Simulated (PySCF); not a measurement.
# Run report: GaH$_{2}$ClO, interaction-energy calculation

- system: GaH$_{2}$ClO
- method: wB97M-D3(BJ)/def2-TZVPD interaction energy, counterpoise and uncorrected, gas phase (PySCF 2.14.0)

The geometry comes from this level: PBE0-D3(BJ)/def2-SVPD.

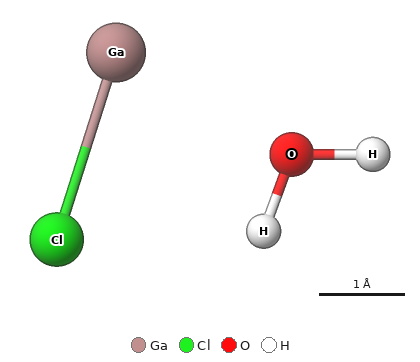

Fig. 1: The structure (ball-and-stick view, seen on its broad side). Sticks mark near contacts. Bond lengths as drawn: Cl–Ga 2.32 Å and H–O 0.96 to 0.97 Å.

The input:
```
{"job": {"kind": "inter", "xc": "wB97M-D3(BJ)", "basis": "def2-TZVPD", "pairs": true}, "charge": 0, "multiplicity": 1, "parts": [{"atoms": "0-0", "charge": 1, "multiplicity": 1}, {"atoms": "1-1", "charge": -1, "multiplicity": 1}, {"atoms": "2-4", "charge": 0, "multiplicity": 1}]}
Ga     0.053255    -0.197048    -0.018233
Cl     1.282902    -1.937950    -0.939073
O     -0.038574     0.290132    -2.369794
H     -0.267569     0.891277    -3.082915
H      0.498907    -0.438787    -2.712102
```

The first line tells a small driver script what to run in PySCF; the rest is the geometry in Å.

Run as:
```bash
OMP_NUM_THREADS=1 python <driver script> task.json out
```

The program's output:
```
part 1, own basis, geometry of the cluster
coarse grid: 7416 points
cycle   1  E = -1924.5864213632  dE = -3.577e-01  |g| = 5.707e-01  |ddm| = 5.703e-01
cycle   2  E = -1924.5906682839  dE = -4.247e-03  |g| = 6.423e-01  |ddm| = 7.470e-01
cycle   3  E = -1924.6186931472  dE = -2.802e-02  |g| = 2.357e-02  |ddm| = 2.354e-01
cycle   4  E = -1924.6188368520  dE = -1.437e-04  |g| = 5.259e-03  |ddm| = 5.636e-02
cycle   5  E = -1924.6188414503  dE = -4.598e-06  |g| = 2.133e-04  |ddm| = 1.130e-02
final grid: 13296 points
cycle   6  E = -1924.6188512770  dE = -1.431e-08  |g| = 1.112e-04  |ddm| = 4.454e-04
cycle   7  E = -1924.6188512775  dE = -5.039e-10  |g| = 1.281e-04  |ddm| = 1.123e-04
cycle   8  E = -1924.6188512786  dE = -1.081e-09  |g| = 6.186e-06  |ddm| = 5.320e-05
cycle   9  E = -1924.6188512786  dE = -1.842e-11  |g| = 1.191e-07  |ddm| = 2.189e-05
converged SCF energy = -1924.6188512786

part 2, own basis, geometry of the cluster
coarse grid: 6320 points
cycle   1  E = -460.2774944703  dE = -2.241e-01  |g| = 3.813e-01  |ddm| = 3.300e-01
[... 69 cycles left out ...]
cycle   8  E = -2001.1277879879  dE = -6.362e-10  |g| = 1.119e-05  |ddm| = 3.789e-05
converged SCF energy = -2001.1277879879

parts 2 and 3 in the basis of the cluster
final grid: 46992 points
cycle   1  E = -536.8116919106  dE = -6.401e-03  |g| = 5.219e-02  |ddm| = 2.540e-01
cycle   2  E = -536.8121314060  dE = -4.395e-04  |g| = 4.567e-02  |ddm| = 7.959e-02
cycle   3  E = -536.8124811266  dE = -3.497e-04  |g| = 8.143e-03  |ddm| = 2.621e-02
cycle   4  E = -536.8125072244  dE = -2.610e-05  |g| = 2.349e-03  |ddm| = 1.688e-02
cycle   5  E = -536.8125115254  dE = -4.301e-06  |g| = 7.450e-04  |ddm| = 8.552e-03
cycle   6  E = -536.8125118134  dE = -2.880e-07  |g| = 2.071e-04  |ddm| = 1.703e-03
cycle   7  E = -536.8125118661  dE = -5.270e-08  |g| = 4.826e-05  |ddm| = 9.804e-04
cycle   8  E = -536.8125118688  dE = -2.645e-09  |g| = 1.620e-05  |ddm| = 2.525e-04
cycle   9  E = -536.8125118691  dE = -3.306e-10  |g| = 2.570e-06  |ddm| = 1.237e-04
converged SCF energy = -536.8125118691

Interaction energy (kcal/mol)
  counterpoise     -171.263
  uncorrected      -171.728
  dispersion part    -2.090
  deformation         0.406
  binding          -170.857

Decomposition of the uncorrected value (kcal/mol)
  electrostatic    -225.652
  Pauli             138.663
  orbital           -82.649
  dispersion         -2.090

Charge of each part in the cluster: 0.656 -0.726 0.070

Pairs (kcal/mol): 1-2 -162.193, 1-3 -21.567, 2-3 -1.440
  two-body sum -185.200, many-body rest 13.938
```

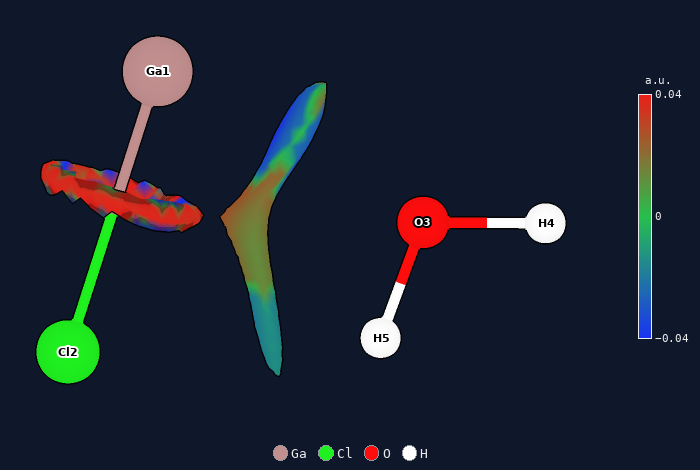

Fig. 2: Non-covalent interaction (NCI) plot: the surface where the reduced density gradient is 0.5, for densities under 0.05 a.u., coloured by sign(λ₂)ρ; seen face on.

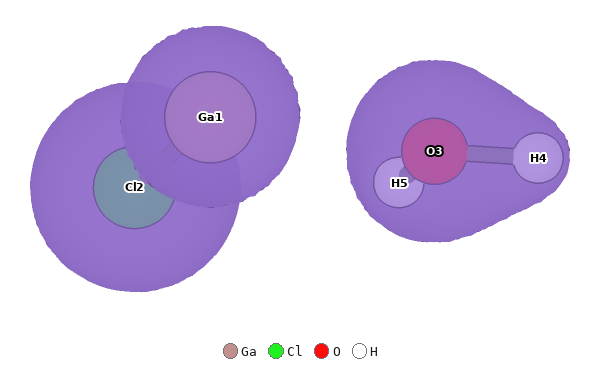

Fig. 3: Isosurface of the electron density at 0.6 e/Å³ (purple), seen from the side. At this value the surface falls into three separate pieces. It is pinched off along the Ga···O (2.40 Å) and Ga–Cl (2.32 Å) contacts. On the grid the lowest density along these lines, outside the cores, is 0.21 e/Å³ (Ga···O, 2.40 Å), 0.46 e/Å³ (Ga–Cl, 2.32 Å) and 2.4 e/Å³ (O–H, 0.96 Å).

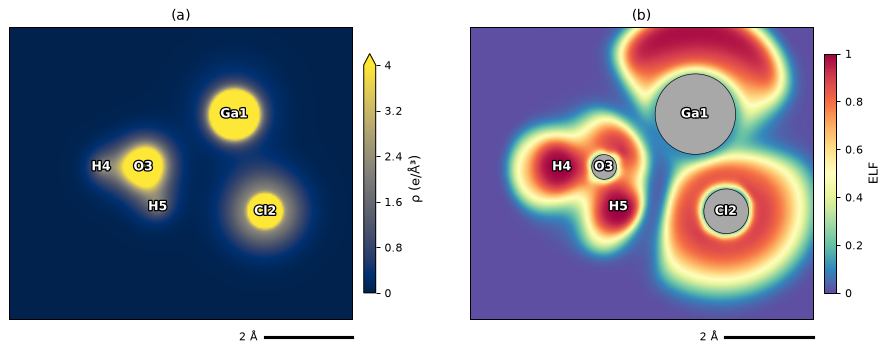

Fig. 4: (a) total electron density; (b) electron localisation function on the molecular plane. Grey discs, where drawn, cover atomic cores. Atoms in the plane: Ga, Cl, O and H. Ga1···O3 (2.40 Å): ρ at the midpoint is about 0.21 e/Å³; the ELF is only about 0.10 between them. O–H (0.96 Å): ρ is about 3.8 e/Å³ halfway, with its minimum of 2.4 e/Å³ about 0.8 Å from O; the ELF climbs to about 1 towards the hydrogen, as it does in any bond to H; a covalent bond by its length.

Key numbers:

```json
{"quantity": "outcome", "value": "converged"}
{"quantity": "total energy", "value": "−2461.704263 hartree"}
{"quantity": "interaction energy, counterpoise-corrected", "value": "−171.26 kcal/mol"}
{"quantity": "HOMO", "value": "−9.11 eV"}
{"quantity": "LUMO", "value": "0.26 eV"}
{"quantity": "dipole moment", "value": "3.77 D"}
{"quantity": "hardware", "value": "1 CPU thread, shared host"}
{"quantity": "wall time", "value": "33 s"}
{"quantity": "peak memory", "value": "0.59 GiB"}
```

Hardware used: one thread of Arm Neoverse V2. The machine was shared with other jobs.
